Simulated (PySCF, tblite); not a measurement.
# C13H13N: changes of charge

Aim: compute the changes of charge of C13H13N (`CN(c1ccccc1)c1ccccc1`).

Computed with tblite 0.8.0 and PySCF 2.14.0 and routines of our own; the level stands in each step. Atoms count from 0.

## Step 1: The starting structure

27 atoms, charge 0, multiplicity 1; geometry from: start built from the parent or by distance geometry.

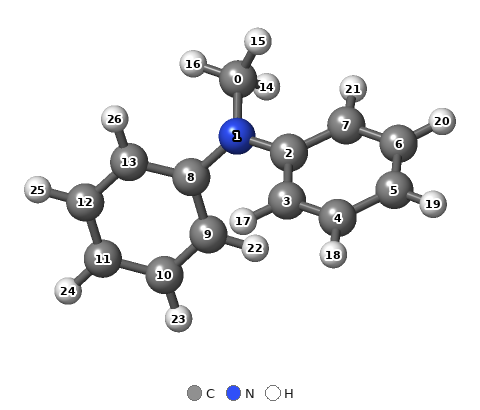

The starting geometry (carbon grey, nitrogen blue, hydrogen white).

## Step 2: Relaxing the molecule with GFN2-xTB

Job settings and geometry (Å):

```
{"job": {"kind": "relax", "xc": "GFN2-xTB", "basis": "xTB"}, "charge": 0, "multiplicity": 1}
C      0.072300    -2.327900    -0.002700
N     -0.002900    -0.898300     0.368700
C     -1.239000    -0.273700     0.373500
C     -1.401100     1.018000     0.943000
C     -2.627300     1.672800     0.994000
C     -3.757300     1.088500     0.401000
C     -3.639500    -0.161200    -0.186800
C     -2.398500    -0.828400    -0.186000
C      1.259100    -0.256800     0.169800
C      1.362300     0.795100    -0.750000
C      2.590300     1.431800    -0.972500
C      3.714000     1.031300    -0.248200
C      3.610800     0.007400     0.697000
C      2.402800    -0.634000     0.878600
H     -0.089800    -2.417600    -1.078900
H     -0.723100    -2.896900     0.545400
H      1.006600    -2.796600     0.267800
H     -0.543800     1.464100     1.434100
H     -2.697900     2.660300     1.459300
H     -4.691400     1.611800     0.431600
H     -4.521300    -0.619200    -0.619800
H     -2.382500    -1.805200    -0.672300
H      0.518900     1.130800    -1.312000
H      2.655300     2.227500    -1.695600
H      4.676600     1.544300    -0.406000
H      4.474500    -0.304800     1.258700
H      2.332100    -1.410300     1.633400
```

Command:

```console
OMP_NUM_THREADS=1 python redox_run.py task.json out
```

This one command runs all jobs of the session in turn.

The program printed:

```text
step      E/eV     max force
  0   -1016.64269    1.534
  1   -1016.75337    0.497
  2   -1016.78203    0.395
  3   -1016.81655    0.299
  4   -1016.83052    0.328
  5   -1016.84161    0.223
  6   -1016.85117    0.203
  7   -1016.86172    0.231
  8   -1016.86989    0.209
  9   -1016.87493    0.138
 10   -1016.87836    0.140
 11   -1016.88145    0.122
 12   -1016.88393    0.098
 13   -1016.88561    0.077
 14   -1016.88700    0.075
 15   -1016.88851    0.103
 16   -1016.88998    0.093
 17   -1016.89115    0.065
 18   -1016.89210    0.073
 19   -1016.89310    0.071
 20   -1016.89419    0.070
 21   -1016.89519    0.078
 22   -1016.89609    0.090
 23   -1016.89704    0.085
 24   -1016.89805    0.070
 25   -1016.89894    0.062
 26   -1016.89963    0.062
 27   -1016.90024    0.057
 28   -1016.90096    0.066
 29   -1016.90175    0.067
 30   -1016.90245    0.057
 31   -1016.90299    0.050
 32   -1016.90347    0.058
 33   -1016.90406    0.060
 34   -1016.90475    0.055
 35   -1016.90540    0.063
 36   -1016.90596    0.055
 37   -1016.90656    0.059
 38   -1016.90739    0.086
 39   -1016.90849    0.099
 40   -1016.90971    0.081
 41   -1016.91077    0.063
 42   -1016.91160    0.058
 43   -1016.91228    0.051
 44   -1016.91288    0.053
 45   -1016.91339    0.045
 46   -1016.91379    0.037
 47   -1016.91410    0.033
 48   -1016.91434    0.033
 49   -1016.91452    0.026
 50   -1016.91465    0.025
 51   -1016.91476    0.022
 52   -1016.91486    0.021
 53   -1016.91493    0.016
 54   -1016.91497    0.013
 55   -1016.91500    0.011
 56   -1016.91503    0.011
 57   -1016.91505    0.011
 58   -1016.91508    0.013
 59   -1016.91512    0.013
 60   -1016.91515    0.012
 61   -1016.91518    0.012
 62   -1016.91522    0.013
 63   -1016.91526    0.015
 64   -1016.91531    0.017
 65   -1016.91537    0.023
 66   -1016.91543    0.022
 67   -1016.91548    0.014
 68   -1016.91553    0.016
 69   -1016.91559    0.017
 70   -1016.91566    0.018
 71   -1016.91573    0.018
 72   -1016.91578    0.015
 73   -1016.91582    0.016
 74   -1016.91586    0.014
 75   -1016.91591    0.014
 76   -1016.91595    0.013
 77   -1016.91600    0.014
 78   -1016.91606    0.019
 79   -1016.91613    0.019
 80   -1016.91620    0.016
 81   -1016.91626    0.013
 82   -1016.91631    0.012
 83   -1016.91634    0.011
 84   -1016.91636    0.010
```

Relaxation path: (not every step is listed)

```
step  energy from step 0 (eV)  largest force (eV/Å)
   0                   0.0000                1.5338
   1                  -0.1107                0.4967
   2                  -0.1393                0.3954
   3                  -0.1739                0.2986
   4                  -0.1878                0.3277
   5                  -0.1989                0.2232
   6                  -0.2085                0.2034
   7                  -0.2190                0.2305
   8                  -0.2272                0.2089
  15                  -0.2458                0.1034
  22                  -0.2534                0.0899
  29                  -0.2591                0.0669
  36                  -0.2633                0.0547
  43                  -0.2696                0.0509
  50                  -0.2720                0.0254
  57                  -0.2724                0.0109
  64                  -0.2726                0.0168
  71                  -0.2730                0.0178
  78                  -0.2734                0.0191
  79                  -0.2734                0.0192
  80                  -0.2735                0.0156
  81                  -0.2736                0.0127
  82                  -0.2736                0.0121
  83                  -0.2736                0.0110
  84                  -0.2737                0.0099
```

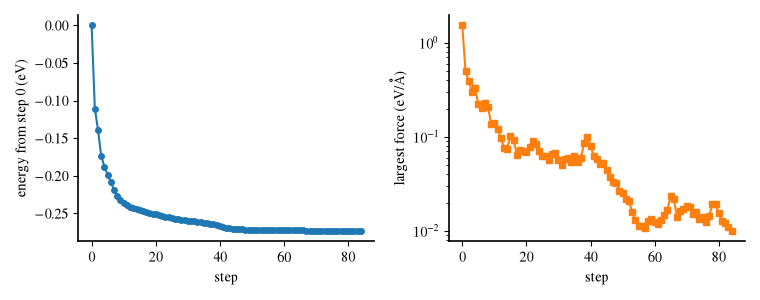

Energy and largest force along the relaxation.

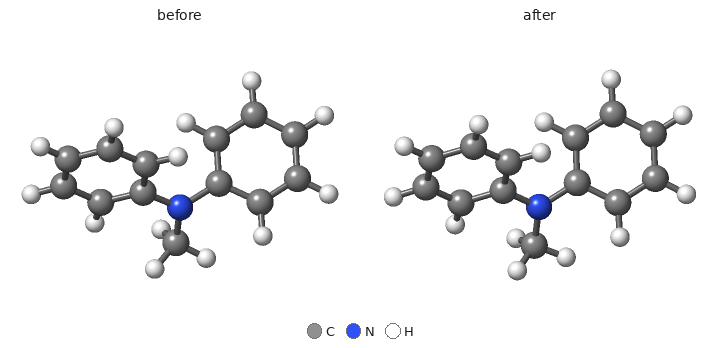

The geometry before (left) and after (right).

Distances of close pairs at the start and the end, largest changes first:

| bond | before (Å) | after (Å) | change (Å) |
| --- | --- | --- | --- |
| C0–N1 | 1.479 | 1.445 | -0.034 |
| C0–H15 | 1.121 | 1.092 | -0.030 |
| N1–C8 | 1.430 | 1.400 | -0.029 |
| C6–C7 | 1.409 | 1.383 | -0.026 |
| C11–H24 | 1.102 | 1.080 | -0.023 |
| C2–C3 | 1.421 | 1.400 | -0.021 |
| C9–C10 | 1.401 | 1.380 | -0.021 |
| C4–C5 | 1.404 | 1.386 | -0.017 |

The final coordinates are the input of the step that follows.

## Step 3: Infrared spectrum with GFN2-xTB

Job settings and geometry (Å):

```
{"job": {"kind": "ir", "xc": "GFN2-xTB", "basis": "xTB"}, "charge": 0, "multiplicity": 1}
C      0.006402    -2.386603     0.049357
N      0.003129    -0.954025     0.234533
C     -1.206266    -0.274447     0.253923
C     -1.278542     1.008204     0.810765
C     -2.478963     1.682819     0.877876
C     -3.644483     1.098324     0.406595
C     -3.587922    -0.175524    -0.128836
C     -2.388241    -0.859126    -0.206182
C      1.214211    -0.261149     0.114575
C      1.312945     0.855945    -0.716910
C      2.507575     1.536591    -0.839895
C      3.630053     1.114656    -0.146152
C      3.543242     0.003800     0.675372
C      2.349099    -0.679210     0.809086
H     -0.261971    -2.662452    -0.977951
H     -0.700560    -2.856010     0.735894
H      1.000750    -2.777592     0.248778
H     -0.381458     1.467369     1.198930
H     -2.507892     2.672423     1.310840
H     -4.583503     1.627922     0.461961
H     -4.487364    -0.647354    -0.498259
H     -2.377835    -1.846131    -0.640375
H      0.442729     1.181155    -1.268178
H      2.566311     2.395947    -1.491747
H      4.563614     1.647691    -0.244779
H      4.412206    -0.329945     1.223816
H      2.292944    -1.530430     1.471844
```

The program printed:

```text
mode    cm-1     km/mol
  1      40.2      1.66
  2      71.7      1.08
  3      87.2      0.87
  4     101.7      6.12
  5     173.6      0.32
  6     225.8      1.13
  7     234.0      0.46
  8     318.0      0.07
  9     321.8      0.49
 10     370.6      3.09
 11     378.8      2.94
 12     386.3      0.29
 13     440.2      0.63
 14     482.6      3.80
 15     542.1      2.27
 16     563.4      0.71
 17     589.8      0.08
 18     590.3      0.02
 19     657.1      1.25
 20     666.6      2.50
 21     723.9      0.09
 22     751.6     51.38
 23     764.0      9.23
 24     859.2      0.31
 25     872.7     18.25
 26     874.4      4.17
 27     882.5      1.82
 28     894.5      0.49
 29     921.7      0.05
 30     926.3      0.58
 31     927.1      0.08
 32     932.8      0.06
 33     974.2      0.12
 34     988.1      6.58
 35    1084.2      6.50
 36    1086.5      6.28
 37    1095.7     12.66
 38    1106.5      1.86
 39    1114.2     13.16
 40    1131.9      3.74
 41    1143.3     22.22
 42    1181.5      0.03
 43    1182.6      0.07
 44    1199.5      8.70
 45    1209.6     10.02
 46    1278.4     11.06
 47    1283.5     11.13
 48    1308.7     33.20
 49    1320.5     13.75
 50    1330.4     34.31
 51    1351.8    262.63
 52    1416.2      0.45
 53    1434.5      3.93
 54    1445.2      4.05
 55    1476.7     60.06
 56    1477.7     14.51
 57    1486.9    237.22
 58    1504.0     47.79
 59    1574.9     19.04
 60    1580.2      2.32
 61    1598.0    166.39
 62    1605.5     61.99
 63    2905.0     52.06
 64    2984.5     31.17
 65    3048.1     18.63
 66    3070.6     17.43
 67    3072.3      8.51
 68    3072.7     23.58
 69    3075.4      5.43
 70    3083.0     52.30
 71    3086.7    140.33
 72    3088.3     13.19
 73    3093.4     69.47
 74    3095.8     44.98
 75    3104.8     36.56
ZPE 576.147  H(298)-E 610.326  G(298)-E 478.211 kJ/mol  S 443.12 J/(mol K)
```

Which atoms move in the most intense modes:

```csv
cm⁻¹,km/mol,atoms
1352,262.6,"N1 33 %, C2 12 %"
1477,60.1,"C8 15 %, H15 14 %"
1487,237.2,"C2 23 %, C4 11 %"
1598,166.4,"C10 18 %, C12 18 %, C9 17 %, C13 16 %"
1606,62.0,"C3 18 %, C4 18 %, C6 17 %, C7 15 %"
3083,52.3,"H26 48 %, H24 18 %, H25 16 %"
3087,140.3,"H17 30 %, H22 24 %, H19 14 %"
3093,69.5,"H19 41 %, H17 24 %, H18 18 %"
```

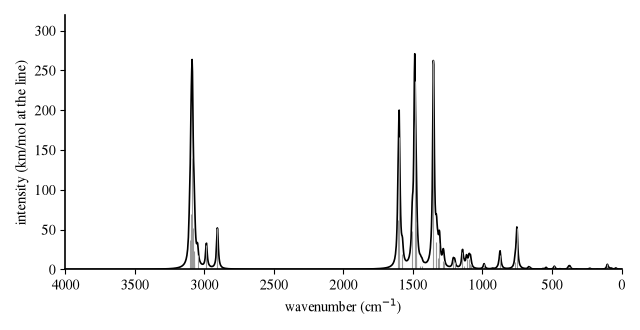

The infrared spectrum from these modes, unscaled. Lines are broadened to a width of 14 cm⁻¹ (Lorentzian).

## Step 4: Geometry optimisation at PBE0-D3(BJ)/def2-SVP

The job, as its differences from that of step 3:

```diff
@@ -1,2 +1,2 @@
-{"job": {"kind": "ir", "xc": "GFN2-xTB", "basis": "xTB"}, "charge": 0, "multiplicity": 1}
+{"job": {"xc": "PBE0", "basis": "def2-SVP", "d3": "d3bj", "grid": 1, "kind": "geom"}, "charge": 0, "multiplicity": 1}
 C      0.006402    -2.386603     0.049357
```

The program printed:

```text
step   0  E = -556.92744628  max force = 0.008451
step   1  E = -556.93008123  max force = 0.001905
step   2  E = -556.93014678  max force = 0.000276
step   3  E = -556.93018499  max force = 0.000525
step   4  E = -556.93021397  max force = 0.000322
step   5  E = -556.93022173  max force = 0.000122
optimisation converged
```

Wall time 4.5 min (1 thread of Arm Neoverse V2, shared host); peak memory 1.6 GiB.

Step by step:

```csv
step,energy from step 0 (eV),largest force component (eV/Å)
0,0.0000,0.4346
1,-0.0717,0.0980
2,-0.0735,0.0142
3,-0.0745,0.0270
4,-0.0753,0.0166
5,-0.0755,0.0063
```

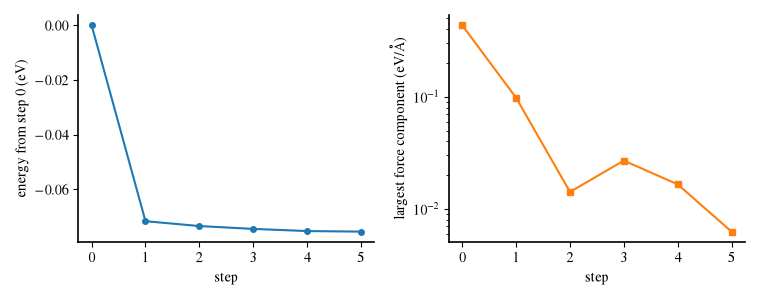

Energy and largest force along the relaxation.

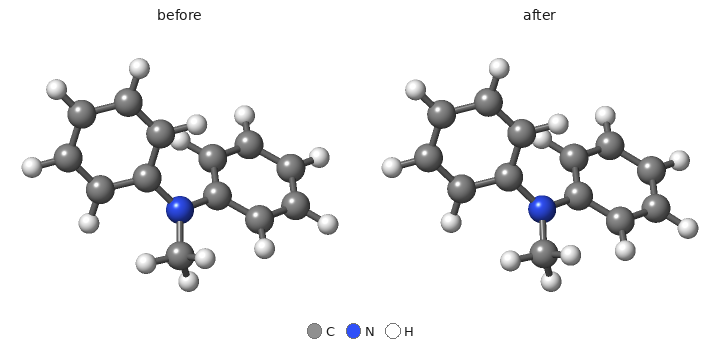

Before and after, at one scale.

Distances of close pairs at the start and the end, largest changes first:

```csv
bond,before (Å),after (Å),change (Å)
C10–H23,1.080,1.093,+0.013
C11–H24,1.080,1.092,+0.013
C4–H18,1.081,1.093,+0.012
C12–H25,1.080,1.093,+0.012
C5–H19,1.079,1.092,+0.012
C6–H20,1.081,1.093,+0.012
C13–H26,1.080,1.092,+0.012
C9–H22,1.080,1.092,+0.012
```

The next job starts from the end point, and lists it.

```
                         at the end point                value
  point group (found at 0.08 Å tolerance)                   C1
rotational constants (GHz, main isotopes)  1.589, 0.428, 0.368
                        dipole moment (D)                 1.28
```

## Step 5: Single point (C13H13N): wB97X-D3(BJ)/ma-def2-SVP

Geometry: PBE0-D3(BJ)/def2-SVP.

Job settings and geometry (Å):

```
{"job": {"kind": "sp", "xc": "wB97X", "basis": "ma-def2-SVP", "d3": "d3bj", "grid": 2}, "charge": 0, "multiplicity": 1}
C      0.003677    -2.357678    -0.094168
N      0.001317    -0.941623     0.183614
C     -1.214397    -0.270218     0.273177
C     -1.286537     1.025811     0.824038
C     -2.505175     1.679762     0.941780
C     -3.692207     1.069691     0.529857
C     -3.631685    -0.214545    -0.001660
C     -2.414629    -0.880944    -0.133678
C      1.221772    -0.240843     0.083400
C      1.361403     0.845111    -0.793189
C      2.576723     1.514275    -0.898762
C      3.679471     1.103357    -0.149474
C      3.549579     0.019231     0.716934
C      2.330220    -0.641591     0.841489
H     -0.315789    -2.584759    -1.129471
H     -0.664029    -2.896697     0.596291
H      1.019123    -2.751271     0.030201
H     -0.374090     1.512597     1.171523
H     -2.528493     2.682221     1.376804
H     -4.648060     1.587925     0.628145
H     -4.546360    -0.714756    -0.330056
H     -2.404187    -1.881239    -0.566152
H      0.504024     1.159268    -1.391842
H      2.667075     2.357426    -1.588058
H      4.634154     1.625862    -0.240257
H      4.402135    -0.308061     1.316955
H      2.225084    -1.471541     1.543934
```

The program printed:

```text
coarse grid: 23240 points
cycle   1  E = -557.7314235014  dE =  3.244e+00  |g| = 3.829e-01  |ddm| = 1.364e+01
cycle   2  E = -557.7666877132  dE = -3.526e-02  |g| = 2.668e-01  |ddm| = 2.432e+00
cycle   3  E = -557.7823257256  dE = -1.564e-02  |g| = 9.643e-02  |ddm| = 9.612e-01
cycle   4  E = -557.7848125894  dE = -2.487e-03  |g| = 3.022e-02  |ddm| = 3.770e-01
cycle   5  E = -557.7850287709  dE = -2.162e-04  |g| = 3.393e-03  |ddm| = 1.145e-01
cycle   6  E = -557.7850345191  dE = -5.748e-06  |g| = 1.540e-03  |ddm| = 3.004e-02
final grid: 226536 points
cycle   7  E = -557.8450140364  dE = -3.142e-05  |g| = 2.534e-03  |ddm| = 1.937e-01
cycle   8  E = -557.8450153912  dE = -1.355e-06  |g| = 1.629e-03  |ddm| = 3.039e-02
cycle   9  E = -557.8450160778  dE = -6.866e-07  |g| = 3.573e-04  |ddm| = 6.095e-03
cycle  10  E = -557.8450161203  dE = -4.248e-08  |g| = 2.096e-04  |ddm| = 3.260e-03
cycle  11  E = -557.8450161348  dE = -1.454e-08  |g| = 3.756e-05  |ddm| = 1.063e-03
cycle  12  E = -557.8450161363  dE = -1.501e-09  |g| = 3.067e-05  |ddm| = 3.451e-04
converged SCF energy = -557.8450161363
```

Wall time 53 s (1 thread of Arm Neoverse V2, shared host); peak memory 1.8 GiB.

## Step 6: Single point (C₁₃H₁₃N+ (doublet)): wB97X-D3(BJ)/ma-def2-SVP

Geometry: PBE0-D3(BJ)/def2-SVP, that of another charge or spin state.

The job, as its differences from that of step 5:

```diff
@@ -1,2 +1,2 @@
-{"job": {"kind": "sp", "xc": "wB97X", "basis": "ma-def2-SVP", "d3": "d3bj", "grid": 2}, "charge": 0, "multiplicity": 1}
+{"job": {"kind": "sp", "xc": "wB97X", "basis": "ma-def2-SVP", "d3": "d3bj", "grid": 2}, "charge": 1, "multiplicity": 2}
 C      0.003677    -2.357678    -0.094168
```

The program printed:

```text
final grid: 226536 points
cycle   1  E = -557.5485951145  dE = -8.463e-03  |g| = 2.398e-01  |ddm| = 1.793e+00
cycle   2  E = -557.5386160516  dE =  9.979e-03  |g| = 2.869e-01  |ddm| = 1.614e+00
cycle   3  E = -557.5784143161  dE = -3.980e-02  |g| = 2.445e-02  |ddm| = 7.740e-01
cycle   4  E = -557.5790203048  dE = -6.060e-04  |g| = 1.223e-02  |ddm| = 8.469e-02
cycle   5  E = -557.5794661766  dE = -4.459e-04  |g| = 6.585e-03  |ddm| = 8.134e-02
cycle   6  E = -557.5796137007  dE = -1.475e-04  |g| = 3.828e-03  |ddm| = 4.576e-02
cycle   7  E = -557.5796743351  dE = -6.063e-05  |g| = 1.622e-03  |ddm| = 3.626e-02
cycle   8  E = -557.5796856411  dE = -1.131e-05  |g| = 1.056e-03  |ddm| = 1.369e-02
cycle   9  E = -557.5796894035  dE = -3.762e-06  |g| = 5.351e-04  |ddm| = 7.304e-03
cycle  10  E = -557.5796908983  dE = -1.495e-06  |g| = 3.082e-04  |ddm| = 5.088e-03
cycle  11  E = -557.5796913667  dE = -4.684e-07  |g| = 1.478e-04  |ddm| = 3.198e-03
cycle  12  E = -557.5796914462  dE = -7.949e-08  |g| = 7.443e-05  |ddm| = 1.328e-03
cycle  13  E = -557.5796914660  dE = -1.981e-08  |g| = 4.009e-05  |ddm| = 6.601e-04
cycle  14  E = -557.5796914711  dE = -5.067e-09  |g| = 2.302e-05  |ddm| = 3.087e-04
converged SCF energy = -557.5796914711
```

Run time: 1.9 min. Hardware: 1 thread of Arm Neoverse V2, shared host; peak memory 1.9 GiB.

## Step 7: Optimising the geometry with GFN2-xTB

This step treats C₁₃H₁₃N+ (doublet), labelled `CN([C]1C=CC=C[CH+]1)c1ccccc1` (the label fixes atoms and charge, not where charge and spin sit).

Job settings and geometry (Å):

```
{"job": {"kind": "relax", "xc": "GFN2-xTB", "basis": "xTB"}, "charge": 1, "multiplicity": 2}
C      0.019900    -2.363800    -0.099400
N     -0.009400    -0.933000     0.160600
C     -1.196900    -0.277800     0.276400
C     -1.289000     1.040400     0.803400
C     -2.508400     1.675900     0.953100
C     -3.703200     1.068000     0.521100
C     -3.631300    -0.208700    -0.012700
C     -2.403200    -0.871900    -0.128700
C      1.230800    -0.247700     0.082200
C      1.352000     0.842400    -0.787900
C      2.569800     1.510300    -0.905600
C      3.671000     1.096600    -0.149600
C      3.538400     0.021600     0.733500
C      2.337600    -0.643500     0.832600
H     -0.323300    -2.567800    -1.129000
H     -0.670400    -2.894800     0.617300
H      1.020300    -2.745100     0.033200
H     -0.377600     1.501200     1.168000
H     -2.530600     2.688100     1.385200
H     -4.638700     1.590800     0.637000
H     -4.553900    -0.702200    -0.324900
H     -2.407200    -1.876400    -0.566900
H      0.515300     1.174500    -1.370000
H      2.653100     2.343000    -1.593100
H      4.635800     1.634600    -0.237100
H      4.381900    -0.311100     1.325200
H      2.227400    -1.463900     1.541700
```

The program printed:

```text
step      E/eV     max force
  0   -1004.99204    1.252
  1   -1005.07972    0.383
  2   -1005.10071    0.317
  3   -1005.11882    0.231
  4   -1005.12589    0.200
  5   -1005.13069    0.136
  6   -1005.13437    0.121
  7   -1005.13809    0.131
  8   -1005.14095    0.116
  9   -1005.14293    0.088
 10   -1005.14459    0.079
 11   -1005.14639    0.090
 12   -1005.14808    0.080
 13   -1005.14931    0.067
 14   -1005.15017    0.064
 15   -1005.15094    0.078
 16   -1005.15171    0.065
 17   -1005.15246    0.061
 18   -1005.15322    0.067
 19   -1005.15407    0.058
 20   -1005.15490    0.059
 21   -1005.15557    0.053
 22   -1005.15608    0.045
 23   -1005.15656    0.043
 24   -1005.15709    0.048
 25   -1005.15759    0.042
 26   -1005.15797    0.040
 27   -1005.15826    0.040
 28   -1005.15857    0.047
 29   -1005.15897    0.040
 30   -1005.15944    0.042
 31   -1005.15990    0.043
 32   -1005.16032    0.044
 33   -1005.16070    0.045
 34   -1005.16104    0.033
 35   -1005.16135    0.033
 36   -1005.16166    0.038
 37   -1005.16202    0.041
 38   -1005.16252    0.049
 39   -1005.16314    0.051
 40   -1005.16371    0.045
 41   -1005.16412    0.037
 42   -1005.16440    0.034
 43   -1005.16464    0.038
 44   -1005.16490    0.036
 45   -1005.16513    0.030
 46   -1005.16533    0.025
 47   -1005.16552    0.030
 48   -1005.16566    0.023
 49   -1005.16575    0.018
 50   -1005.16581    0.014
 51   -1005.16586    0.019
 52   -1005.16592    0.023
 53   -1005.16599    0.018
 54   -1005.16605    0.017
 55   -1005.16612    0.020
 56   -1005.16620    0.023
 57   -1005.16629    0.022
 58   -1005.16637    0.021
 59   -1005.16645    0.019
 60   -1005.16651    0.019
 61   -1005.16658    0.016
 62   -1005.16665    0.016
 63   -1005.16672    0.018
 64   -1005.16681    0.023
 65   -1005.16691    0.028
 66   -1005.16703    0.028
 67   -1005.16713    0.025
 68   -1005.16724    0.027
 69   -1005.16737    0.029
 70   -1005.16754    0.032
 71   -1005.16770    0.023
 72   -1005.16781    0.026
 73   -1005.16789    0.020
 74   -1005.16795    0.016
 75   -1005.16800    0.014
 76   -1005.16804    0.012
 77   -1005.16806    0.011
 78   -1005.16808    0.011
 79   -1005.16810    0.010
 80   -1005.16812    0.010
```

Step by step: (not every step is listed)

```
step  energy from step 0 (eV)  largest force (eV/Å)
   0                   0.0000                1.2516
   1                  -0.0877                0.3826
   2                  -0.1087                0.3172
   3                  -0.1268                0.2310
   4                  -0.1339                0.1997
   5                  -0.1386                0.1361
   6                  -0.1423                0.1205
   7                  -0.1461                0.1307
   8                  -0.1489                0.1156
  14                  -0.1581                0.0645
  20                  -0.1629                0.0588
  26                  -0.1659                0.0397
  32                  -0.1683                0.0444
  38                  -0.1705                0.0489
  44                  -0.1729                0.0360
  50                  -0.1738                0.0142
  56                  -0.1742                0.0230
  62                  -0.1746                0.0161
  68                  -0.1752                0.0268
  74                  -0.1759                0.0163
  75                  -0.1760                0.0140
  76                  -0.1760                0.0121
  77                  -0.1760                0.0112
  78                  -0.1760                0.0108
  79                  -0.1761                0.0099
  80                  -0.1761                0.0095
```

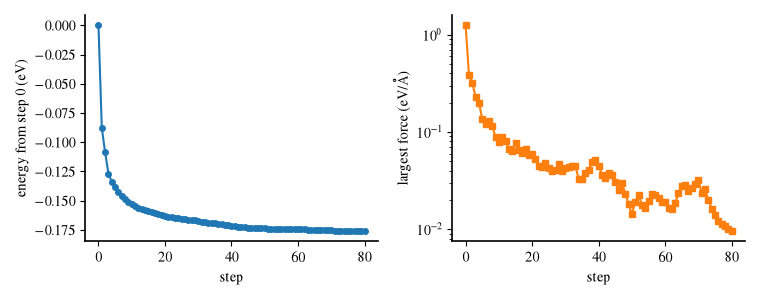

Energy and largest force along the relaxation.

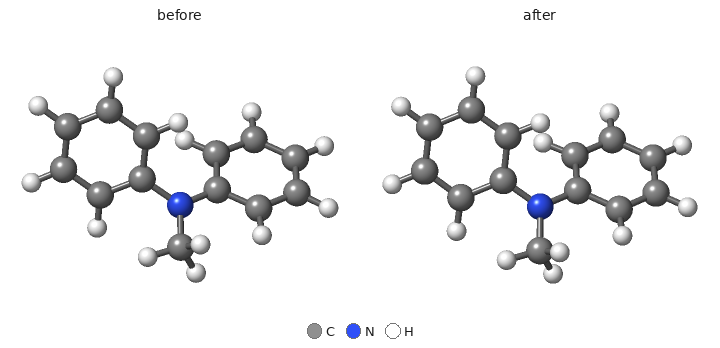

The geometry before (left) and after (right).

Distances of close pairs at the start and the end, largest changes first:

```csv
bond,before (Å),after (Å),change (Å)
C0–H15,1.128,1.091,-0.037
N1–C8,1.419,1.386,-0.033
C11–H24,1.108,1.078,-0.030
C6–C7,1.401,1.377,-0.024
C4–H18,1.101,1.079,-0.022
C7–H21,1.096,1.078,-0.018
C4–C5,1.408,1.391,-0.017
C9–C10,1.394,1.377,-0.016
```

The next job starts from the end point, and lists it.

[end of part 1 of 2]
